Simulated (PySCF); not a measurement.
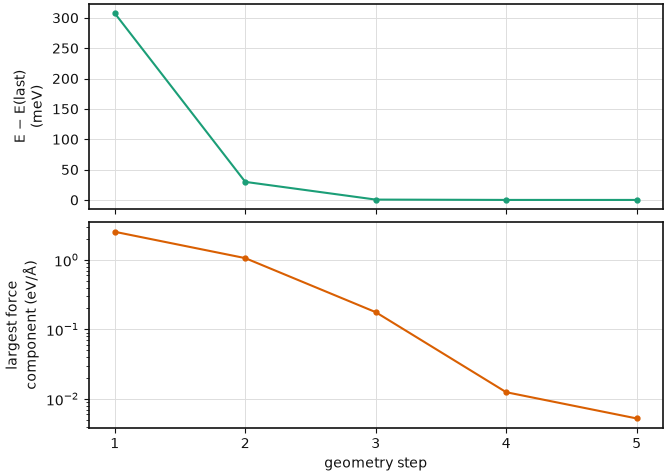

History of a geometry optimisation. OsS2 molecule, multiplicity 3; PySCF, UKS-based B3LYP, Os def2-SVP with ECP60, S def2-SVP; non-relativistic Hamiltonian with scalar-relativistic core potentials; density fitting. The start has point group C2v, which is kept. A held symmetry can leave a saddle point.

The optimisation met its thresholds at geometry 5, counting the start as the first. The energy fell by about 310 meV from the first step to the last. The largest force component goes from about 2.5 eV/Å at the start to 5 × 10⁻³ eV/Å at the end.

The PySCF run behind this (3 atoms in its input) took 6.4 s (wall time) on 4 threads (processor not recorded).
